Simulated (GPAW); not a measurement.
# ZrS2 (2H monolayer): G0W0 with GPAW, start to end

Wanted: ground state, empty states, screening and self-energy for ZrS2 (2H monolayer).

Method: LDA and many-body steps on it, plane waves, in GPAW 26.7.0.

### Step 1. The starting structure

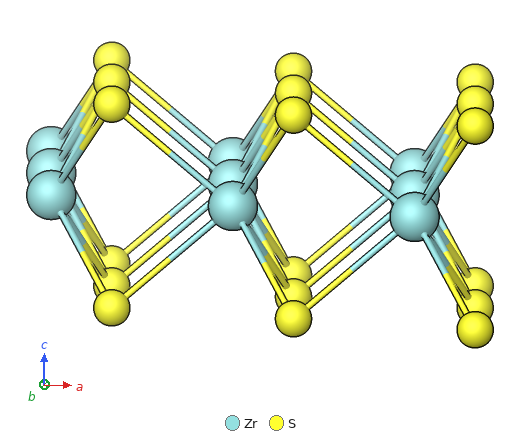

The starting structure, seen nearly edge on (zirconium light teal, sulfur yellow). 3×3×1 cells are drawn.

The cell holds 3 atoms: 1 Zr and 2 S. Cell: a = 3.652 Å, b = 3.652 Å, c = 14.600 Å, α = 90.0°, β = 90.0°, γ = 120.0°. Vacuum lies along c.

Structure file:

```
Zr S
1.0
     3.65204    0.00000    0.00000
    -1.82602    3.16276    0.00000
     0.00000    0.00000   14.60000
Zr S
1 2
Direct
  0.33333 0.66667 0.50000
  0.66667 0.33333 0.62212
  0.66667 0.33333 0.37788
```

The start is a generated structure, not a measured one.

### Step 2. Relaxation

This step: GPAW 26.7.0; DFT, LDA, plane waves, PAW.

Gaps follow bond lengths, so the structure is brought to rest first.

The input, run.py:

```python
import json
import numpy as np
from gpaw.mpi import world
from ase import Atoms
from ase.constraints import FixSymmetry
from ase.filters import FrechetCellFilter
from ase.optimize import BFGS
from gpaw import GPAW, PW, FermiDirac

atoms = Atoms(['Zr', 'S', 'S'],
    cell=[[3.6520437500, 0.0000000000, 0.0000000000],
      [-1.8260218750, 3.1627626632, 0.0000000000],
      [0.0000000000, 0.0000000000, 14.6000000000]],
    scaled_positions=[[0.3333333333, 0.6666666667, 0.5000000000],
      [0.6666666667, 0.3333333333, 0.6221155822],
      [0.6666666667, 0.3333333333, 0.3778844178]],
    pbc=(True, True, False))
atoms.set_constraint(FixSymmetry(atoms))
atoms.calc = GPAW(mode=PW(550),
    xc='LDA',
    kpts={'size': (9, 9, 1), 'gamma': True},
    occupations=FermiDirac(0.02),
    convergence={'density': 1e-5},
    txt='relax.txt')
steps = []
opt = BFGS(FrechetCellFilter(atoms, mask=[1, 1, 0, 0, 0, 1]), logfile='bfgs.log')
opt.attach(lambda: steps.append([atoms.get_potential_energy(), atoms.cell[:], atoms.positions.copy(), atoms.get_forces()]))
converged = opt.run(fmax=0.03, steps=50)
res = {'converged': bool(converged), 'steps': steps, 'cell': atoms.cell[:], 'frac': atoms.get_scaled_positions()}

if world.rank == 0:
    with open('result.json', 'w') as f:
        json.dump(res, f, default=lambda x: x.tolist())
```

Started as:

```sh
$ mpirun -n 8 gpaw python run.py
```

Numbers of over 12 decimals in the logs are rounded to 6 here.

The log of the run:

```text
Step     Time          Energy          fmax
BFGS:    0       -20.609240        2.981337
BFGS:    1       -20.938003        2.577568
BFGS:    2       -21.631318        0.379722
BFGS:    3       -21.641539        0.119740
BFGS:    4       -21.642351        0.006738
```

Elapsed: 21 s, on 8 MPI ranks of Arm Neoverse V1, shared host; peak memory 1.5 GiB; 2.7 min of CPU time.

Relaxation path:

| step | energy less that of the first step (eV) | largest force (eV/Å) |
| --- | --- | --- |
| 1 | 0.0000 | 2.9813 |
| 2 | -0.3288 | 2.5776 |
| 3 | -1.0221 | 0.3797 |
| 4 | -1.0323 | 0.1197 |
| 5 | -1.0331 | 0.0067 |

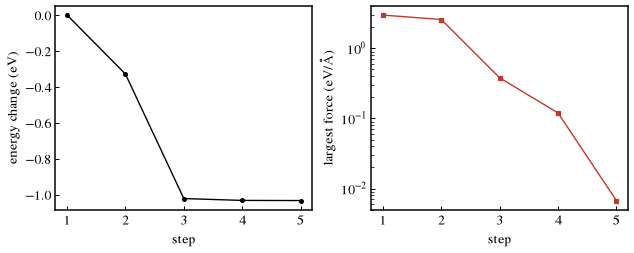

Energy and largest force along the relaxation.

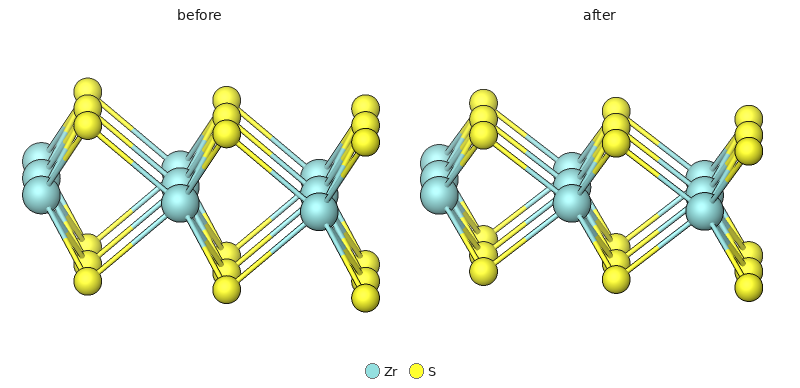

The structure before and after the relaxation, drawn at the same scale.

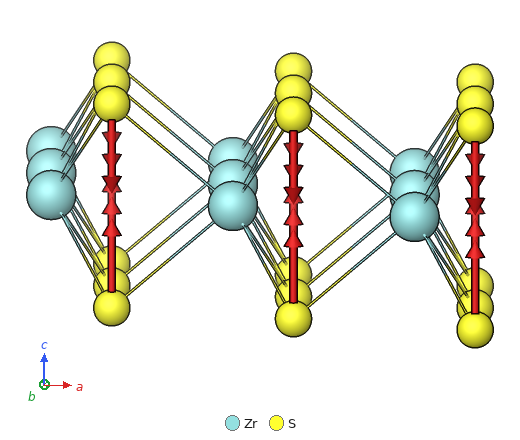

Displacements in the relaxation, exaggerated; the longest in the cell stands for 0.22 Å. 3×3×1 cells are drawn.

The atoms that moved most (Å):

| atom | dx | dy | dz | length |
| --- | --- | --- | --- | --- |
| S3 | 0.000 | 0.000 | 0.223 | 0.223 |
| S2 | 0.000 | 0.000 | -0.223 | 0.223 |

Final coordinates:

```
Zr S
1.0
     3.48680    0.00000    0.00000
    -1.74340    3.01965    0.00000
     0.00000    0.00000   14.60000
Zr S
1 2
Direct
  0.33333 0.66667 0.50000
  0.66667 0.33333 0.60686
  0.66667 0.33333 0.39314
```

### Step 3. Ground state

The ground-state density comes first.

The input, run.py:

```python
import json
import numpy as np
from gpaw.mpi import world
from ase import Atoms
from gpaw import GPAW, PW, FermiDirac

atoms = Atoms(['Zr', 'S', 'S'],
    cell=[[3.4867965936, 0.0000000000, 0.0000000000],
      [-1.7433982968, 3.0196544278, 0.0000000000],
      [0.0000000000, 0.0000000000, 14.6000000000]],
    scaled_positions=[[0.3333333333, 0.6666666667, 0.5000000000],
      [0.6666666667, 0.3333333333, 0.6068574883],
      [0.6666666667, 0.3333333333, 0.3931425117]],
    pbc=(True, True, False))
calc = GPAW(mode=PW(450),
    xc='LDA',
    kpts={'size': (12, 12, 1), 'gamma': True},
    occupations=FermiDirac(0.001),
    nbands=-7,
    convergence={'density': 1e-6, 'bands': -3},
    maxiter=100,
    txt='gs.txt')
atoms.calc = calc
res = {'energy': atoms.get_potential_energy()}
kpts = calc.get_ibz_k_points()
res['kpts'] = kpts
res['eigenvalues'] = [calc.get_eigenvalues(kpt=k) for k in range(len(kpts))]
res['n_electrons'] = calc.get_number_of_electrons()
calc.write('gs.gpw')

if world.rank == 0:
    with open('result.json', 'w') as f:
        json.dump(res, f, default=lambda x: x.tolist())
```

Started as:

```sh
$ mpirun -n 8 gpaw python run.py
```

The log of the run:

```text
__  _  _
 | _ |_)|_||  |
 |__||  | ||/\| - 26.7.0

Input parameters:
  mode=PW(ecut=450.000000),
  convergence={'density': 1e-06, 'bands': -3},
  kpts=MonkhorstPack(size=(12, 12, 1), gamma=True),
  maxiter=100,
  nbands=-7,
  occupations=Occupations(name='fermi-dirac', width=0.001, fixmagmom=False),
  xc=XC(name='LDA')
  [... matrices ...]
Diagonalizing LCAO Hamiltonian
Converting LCAO to pw mode

           S

        Zr

           S

Atoms  # Å, Bohr magnetons
|   | symbol |         x |        y |        z |    initial magnetic moments |
| 0 |     Zr | -0.000000 | 2.013103 | 7.300000 | ( 0.0000,  0.0000,  0.0000) |
| 1 |      S |  1.743398 | 1.006551 | 8.860119 | ( 0.0000,  0.0000,  0.0000) |
| 2 |      S |  1.743398 | 1.006551 | 5.739881 | ( 0.0000,  0.0000,  0.0000) |

Unit cell  # Å
| periodic |         x |        y |         z |   lengths |     angles |
|      yes |  3.486797 | 0.000000 |  0.000000 |  3.486797 |  90.000000 |
|      yes | -1.743398 | 3.019654 |  0.000000 |  3.486797 |  90.000000 |
|       no |  0.000000 | 0.000000 | 14.600000 | 14.600000 | 120.000000 |

Number of symmetries: 12
Symmetry operations  # r_c * U_cc + t_c -> r_c
|    | kind |            matrix            |
|  0 |  σ   |  1, 1, 0,  0,-1, 0,  0, 0, 1 |
|  1 |  C2  |  1, 1, 0,  0,-1, 0,  0, 0,-1 |
|  2 |  E   |  1, 0, 0,  0, 1, 0,  0, 0, 1 |
|  3 |  σ   |  1, 0, 0,  0, 1, 0,  0, 0,-1 |
|  4 |  C3  |  0, 1, 0, -1,-1, 0,  0, 0, 1 |
|  5 |  S3  |  0, 1, 0, -1,-1, 0,  0, 0,-1 |
|  6 |  σ   |  0,-1, 0, -1, 0, 0,  0, 0, 1 |
|  7 |  C2  |  0,-1, 0, -1, 0, 0,  0, 0,-1 |
|  8 |  σ   | -1, 0, 0,  1, 1, 0,  0, 0, 1 |
|  9 |  C2  | -1, 0, 0,  1, 1, 0,  0, 0,-1 |
| 10 |  C3  | -1,-1, 0,  1, 0, 0,  0, 0, 1 |
| 11 |  S3  | -1,-1, 0,  1, 0, 0,  0, 0,-1 |

BZ-sampling:
  Number of BZ points: 144
  Number of IBZ points: 19

  Monkhorst-Pack size: [12, 12, 1]
  Monkhorst-Pack shift: [0.041667, 0.041667, 0.0]

K-points  # in reciprocal-cell coordinates
|     |                                coordinates |     weight |
|   0 | ( -0.00000000,  -0.00000000,   0.00000000) | 0.00694444 |
|   1 | (  0.08333333,  -0.00000000,   0.00000000) | 0.04166667 |
|   2 | (  0.16666667,  -0.08333333,   0.00000000) | 0.04166667 |
|   3 | (  0.16666667,  -0.00000000,   0.00000000) | 0.04166667 |
|   4 | (  0.25000000,  -0.08333333,   0.00000000) | 0.08333333 |
|   5 | (  0.25000000,  -0.00000000,   0.00000000) | 0.04166667 |
|   6 | (  0.33333333,  -0.16666667,   0.00000000) | 0.04166667 |
|   7 | (  0.33333333,  -0.08333333,   0.00000000) | 0.08333333 |
|   8 | (  0.33333333,  -0.00000000,   0.00000000) | 0.04166667 |
|   9 | (  0.33333333,   0.33333333,   0.00000000) | 0.01388889 |
| ... |                                            |            |
|  18 | (  0.50000000,   0.50000000,   0.00000000) | 0.02083333 |

Plane wave coefficients: 3378
Cutoff: 450.000000 eV

Spin-components: 1 (collinear spins)
Bands:           19
Projectors:      16
Spin-degeneracy: 2
Datatype:        complex128

  Storage: CPU
  Wave functions: 18_939_504 bytes (2_367_438 per core)
  Projectors: 22_926_768 bytes (2_865_846 per core)
  [... matrices ...]
Parallelization:
  kpt:    4
  domain: 2
  band:   1

Density:
  Valence electrons: 24.0
  Components: 1
  Grid points: [18 18 72]
  Charge: 0.0  # |e|

Potential:
  Grid points: [18 18 72]

species:
  Zr:
    name:    Zirconium
    Z:       40.0
    valence: 12
    core:    28
    charge:  0.0  # [|e|]
    compensation charges:
      type: gauss
      rc: 0.40  # [Å]
      lmax: 2
    cutoffs:
      filter: 2.39  # [Å]
      core: 1.59  # [Å]
    projectors
    | kind |    occ | energy [eV] | rcut [Å] |
    |   4s |  2.000 |     -54.491 |    1.323 |
    |   5s |  2.000 |      -4.587 |    1.323 |
    |   4p |  6.000 |     -32.510 |    1.334 |
    |   5p |  0.000 |      -1.548 |    1.334 |
    |   4d |  2.000 |      -3.736 |    1.244 |
    |    d |        |      23.475 |    1.244 |

    Using partial waves for Zr as LCAO basis

  S:
    name:    Sulfur
    Z:       16.0
    valence: 6
    core:    10
    charge:  0.0  # [|e|]
    compensation charges:
      type: gauss
      rc: 0.24  # [Å]
      lmax: 2
    cutoffs:
      filter: 1.77  # [Å]
      core: 1.66  # [Å]
    projectors
    | kind |    occ | energy [eV] | rcut [Å] |
    |   3s |  2.000 |     -17.278 |    0.974 |
    |   3p |  4.000 |      -7.106 |    0.979 |
    |    s |        |       9.933 |    0.974 |
    |    p |        |      20.105 |    0.979 |
    |    d |        |       0.000 |    0.900 |

    Using partial waves for S as LCAO basis

Reference energy: -119435.730582  # eV

eigensolver:
  PPCG
  Converge bands: -3
  niter=2

density mixing:
  MSR1-Mixer
  Pratt-step length: 0.05
  Maximum mixing coefficient: 0.75
  Old densities: 10
  SVD Regularization: 0.005
  Good broyden scale: 1.0
  Trust region scale: 1.0
  Backstep threshold: 4.0
  History deletion threshold: 6.0
  Fourier metric: weight=20.0, sigma=0.015

occupation numbers:
  Fermi-Dirac:
    width: 0.0010  # eV

poisson solver:
  ecut: 3600.000000  # eV

xc functional:
  name: None

Initialization done in: 0.994 s

convergence criteria:
- Maximum integral of absolute [dens]ity change: 1e-06 electrons / valence electron
- Maximum [total energy] change in last 3 cyles: 0.0005 eV / valence electron
- Maximum integral of absolute [eigenst]ate change: 4e-08 eV^2 / valence electron
maximum number of iterations: 100

SCF iterations
|iter     |     time |      energy | eigst |  dens |
|iter:   1|  |  -22.335595 | +0.73 |       |
|iter:   2|  |  -22.200737 | -0.77 | -1.05 |
|iter:   3|  |  -21.681922 | -0.85 | -1.10 |
|iter:   4|  |  -21.620575 | -1.16 | -1.50 |
|iter:   5|  |  -21.605462 | -2.04 | -1.75 |
|iter:   6|  |  -21.602659 | -3.17 | -2.05 |
|iter:   7|  |  -21.602666c| -4.39 | -3.12 |
|iter:   8|  |  -21.602669c| -5.35 | -3.59 |
|iter:   9|  |  -21.602669c| -6.46 | -4.30 |
|iter:  10|  |  -21.602669c| -7.36 | -4.91 |
|iter:  11|  |  -21.602669c| -7.68c| -5.47 |
|iter:  12|  |  -21.602669c| -8.18c| -6.10c|

Converged in 12 steps
SCF loop duration: 4.650 s (0.388 s/step)
Energy contributions relative to reference atoms: (reference = -119435.730582)
  [... matrices ...]
Energy contributions:
  Kinetic:          20.352221
  Coulomb:         -22.310552
  Zero:              0.332501
  External:          0.000000
  Xc:              -19.976839
  Entropy:          -0.000000
  Spinorbit:         0.000000
  ----------------------------
  Free energy:     -21.602669
  Extrapolated:    -21.602669

dipole moment: (-0.204375, 0.117997, 0.000004)  # |e|*Ang

Fermi level: -1.729
Eigenvalues  # (at kpt = [-0.000, -0.000, 0.000])
| band index |      eig [eV] | occ [0-2] |
|          0 |       -50.121 |     2.000 |
|        ... |               |           |
|          4 |       -14.344 |     2.000 |
|          5 |       -13.035 |     2.000 |
|          6 |        -5.920 |     2.000 |
|          7 |        -3.500 |     2.000 |
|          8 |        -3.500 |     2.000 |
|          9 |        -2.473 |     2.000 |
|         10 |        -2.473 |     2.000 |
|         11 |        -2.346 |     2.000 |
|         12 |         0.413 |     0.000 |
|         13 |         2.008 |     0.000 |
|         14 |         2.008 |     0.000 |
|         15 |         2.129 |     0.000 |
|         16 |         2.129 |     0.000 |
|         17 |         3.070 |     0.000 |
|         18 |         4.992 |     0.000 |

Gap: 0.901 eV
Transition (v -> c):
  (s=0, k=2, n=11, [0.17, -0.08, 0.00]) -> (s=0, k=12, n=12, [0.42, -0.00, 0.00])
Direct/indirect transitions are different
Direct gap: 1.106 eV
Transition at: (s=0, k=6, n=11, [0.33, -0.17, 0.00])
vacuum-level: 5.074  # V
# Writing to gs.gpw (mode='')
  [... matrices ...]
```

Elapsed: 7.8 s, on 8 MPI ranks; peak memory 1.3 GiB.

Numbers from this step:

- total energy: -21.60 eV
- gap: 0.9006 eV
- k of the valence top: 0.1667, -0.0833, 0
- k of the conduction bottom: 0.4167, 0, 0
- least direct gap: 1.106 eV

The gap is indirect, with the least direct gap 0.21 eV higher.

### Step 4. Bands along the symmetry lines

Levels along a band path, at the cheap level, show where the edges lie and whether the meshes to come will hold them.

The input, run.py:

```python
import json
import numpy as np
from gpaw.mpi import world
from gpaw import GPAW

path = [[0.000000, 0.000000, 0.000000],
    [0.062500, 0.000000, 0.000000],
    [0.125000, 0.000000, 0.000000],
    [0.187500, 0.000000, 0.000000],
    [0.250000, 0.000000, 0.000000],
    [0.312500, 0.000000, 0.000000],
    [0.375000, 0.000000, 0.000000],
    [0.437500, 0.000000, 0.000000],
    [0.500000, 0.000000, 0.000000],
    [0.479167, 0.041667, 0.000000],
    [0.458333, 0.083333, 0.000000],
    [0.437500, 0.125000, 0.000000],
    [0.416667, 0.166667, 0.000000],
    [0.395833, 0.208333, 0.000000],
    [0.375000, 0.250000, 0.000000],
    [0.354167, 0.291667, 0.000000],
    [0.333333, 0.333333, 0.000000],
    [0.291667, 0.291667, 0.000000],
    [0.250000, 0.250000, 0.000000],
    [0.208333, 0.208333, 0.000000],
    [0.166667, 0.166667, 0.000000],
    [0.125000, 0.125000, 0.000000],
    [0.083333, 0.083333, 0.000000],
    [0.041667, 0.041667, 0.000000],
    [0.000000, 0.000000, 0.000000]]
calc = GPAW('gs.gpw').fixed_density(kpts=path,
    symmetry='off',
    nbands=22,
    convergence={'bands': 18},
    txt='bands.txt')
res = {}
kpts = calc.get_ibz_k_points()
res['kpts'] = kpts
res['eigenvalues'] = [calc.get_eigenvalues(kpt=k) for k in range(len(kpts))]
res['n_electrons'] = calc.get_number_of_electrons()

if world.rank == 0:
    with open('result.json', 'w') as f:
        json.dump(res, f, default=lambda x: x.tolist())
```

Started as:

```sh
$ mpirun -n 8 gpaw python run.py
```

The log of the run:

```text
Diagonalizing LCAO Hamiltonian
Converting LCAO to pw mode
convergence criteria:
- Maximum integral of absolute [eigenst]ate change: 4e-08 eV^2 / valence electron
maximum number of iterations: 100

SCF iterations
|iter     |     time |      energy | eigst |  dens |
|iter:   1|  |             | +1.07 |       |
|iter:   2|  |             | -0.13 |       |
|iter:   3|  |             | -0.94 |       |
[...]
|iter:  10|  |             | -6.26 |       |
|iter:  11|  |             | -6.95 |       |
|iter:  12|  |             | -7.57c|       |
SCF steps: 12
  __  _  _
 | _ |_)|_||  |
 |__||  | ||/\| - 26.7.0

Input parameters:
  mode=PW(ecut=450.000000),
  convergence={'bands': 18},
  gpts=array([18, 18, 72]),
  kpts=KPoints(kpts=array([[0.      , 0.      , 0.      ],
         [0.0625  , 0.      , 0.      ],
         [0.125   , 0.      , 0.      ],
         [0.1875  , 0.      , 0.      ],
[...]
[0.479167, 0.041667, 0.      ],
         [0.458333, 0.083333, 0.      ],
[...]
[0.416667, 0.166667, 0.      ],
[...]
[0.25    , 0.25    , 0.      ],
[...]
[0.125   , 0.125   , 0.      ],
         [0.083333, 0.083333, 0.      ],
         [0.041667, 0.041667, 0.      ],
         [0.      , 0.      , 0.      ]])),
  maxiter=100,
  nbands=22,
  occupations=Occupations(name='fermi-dirac', width=0.001, fixmagmom=False),
  parallel={},
  symmetry=Symmetry(point_group=False, time_reversal=False),
  xc=XC(name='LDA')
  [... matrices ...]
timing:  # [seconds]
  Total: 0.030  # ━━━━━━━━━━━━━━━━━━━━━━━━━━━━━━━━━━━━━━━━━━━━━━━━━━━━━━━━━━━
```

Run time: 9.3 s. Hardware: 8 MPI ranks; peak memory 1.3 GiB; 68 s of CPU time.

This step gave:

```
gap                        : 0.8343 eV
k of the valence top       : 0.125, 0.125, 0
k of the conduction bottom : 0.375, 0, 0
least direct gap           : 1.103 eV
```

The gap is 0.834 eV, −0.066 eV from the run before at this level.

Electronic bands along the path, in eV, zero at the top of the highest filled band:

| point | band 9 | band 10 | band 11 | band 12 | band 13 | band 14 | band 15 | band 16 |
| --- | --- | --- | --- | --- | --- | --- | --- | --- |
| Γ | -1.58 | -0.55 | -0.55 | -0.42 | 2.34 | 3.93 | 3.93 | 4.05 |
| M | -2.60 | -1.91 | -0.53 | -0.43 | 0.94 | 4.29 | 4.62 | 4.99 |
| K | -2.63 | -2.38 | -1.50 | -0.63 | 1.58 | 3.17 | 5.23 | 5.42 |
| Γ | -1.58 | -0.55 | -0.55 | -0.42 | 2.34 | 3.93 | 3.93 | 4.05 |

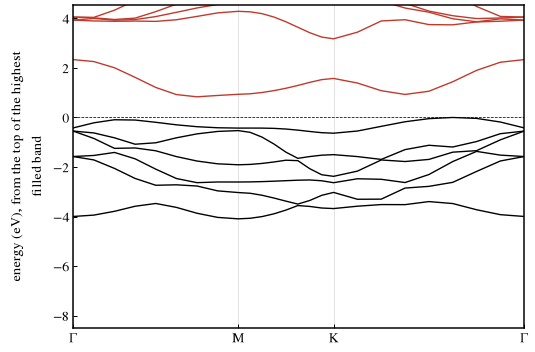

Electronic bands along the path; lines of filled and empty bands in two colours.

### Step 5. Empty states on the mesh, 12×12×1 mesh, 259 bands

The sums over transitions need many empty states on a uniform mesh; this step solves for them.

The input, run.py:

```python
import json
import numpy as np
from gpaw.mpi import world
from gpaw import GPAW

calc = GPAW('gs.gpw').fixed_density(kpts={'size': (12, 12, 1), 'gamma': True},
    parallel={'domain': 1, 'band': 1},
    txt='nscf.txt')
calc.diagonalize_full_hamiltonian(nbands=259)
calc.write('full.gpw', mode='all')
res = {}
kpts = calc.get_ibz_k_points()
res['kpts'] = kpts
res['eigenvalues'] = [calc.get_eigenvalues(kpt=k) for k in range(len(kpts))]
res['n_electrons'] = calc.get_number_of_electrons()

if world.rank == 0:
    with open('result.json', 'w') as f:
        json.dump(res, f, default=lambda x: x.tolist())
```

Started as:

```sh
$ mpirun -n 8 gpaw python run.py
```

The log of the run:

```text
Diagonalizing LCAO Hamiltonian
Converting LCAO to pw mode
convergence criteria:
- Maximum integral of absolute [eigenst]ate change: 4e-08 eV^2 / valence electron
maximum number of iterations: 100

SCF iterations
|iter     |     time |      energy | eigst |  dens |
|iter:   1|  |             | +0.76 |       |
|iter:   2|  |             | -0.62 |       |
|iter:   3|  |             | -1.34 |       |
[...]
|iter:  12|  |             | -6.86 |       |
|iter:  13|  |             | -7.24 |       |
|iter:  14|  |             | -7.84c|       |
SCF steps: 14
  __  _  _
 | _ |_)|_||  |
 |__||  | ||/\| - 26.7.0

Input parameters:
  mode=PW(ecut=450.000000),
  convergence={'density': 1e-06, 'bands': -3},
  gpts=array([18, 18, 72]),
  kpts=MonkhorstPack(size=(12, 12, 1), gamma=True),
  maxiter=100,
  nbands=19,
  occupations=Occupations(name='fermi-dirac', width=0.001, fixmagmom=False),
  parallel={'domain': 1, 'band': 1},
  xc=XC(name='LDA')
Matrix size: 3279x3279
# Writing to full.gpw (mode='all')
  [... matrices ...]

timing:  # [seconds]
  Total: 114.112  # ━━━━━━━━━━━━━━━━━━━━━━━━━━━━━━━━━━━━━━━━━━━━━━━━━━━━━━━━━
```

The job ended after 2 min (8 MPI ranks; peak memory 8.2 GiB).

Numbers from this step:

```yaml
gap: 0.9006 eV
k_of_the_valence_top: 0.1667, -0.0833, 0
k_of_the_conduction_bottom: 0.4167, 0, 0
least_direct_gap: 1.106 eV
k_points_computed: 19
lowest_point_of_the_top_converged_band_above_the_valence_top: 76.4554 eV
```

On this mesh the gap is 0.901 eV.

(Part 1 of 2 ends here.)

[Paths, hosts, dates, memory and timing lines, banners, echoed tables and standing remarks are left out of the program output.]

[Logs are printed without paths, hosts, clocks, repeated set-up lines and the standing remarks that a program may print on its own settings, such as how far it seeks lower states.]

[Runs of the session that timed out or met a known fault of the program may be left out.]

[Hosts, paths, dates, database ids (printed as entryN), source tags and the programs' standing remarks are cut or masked in the printed files.]
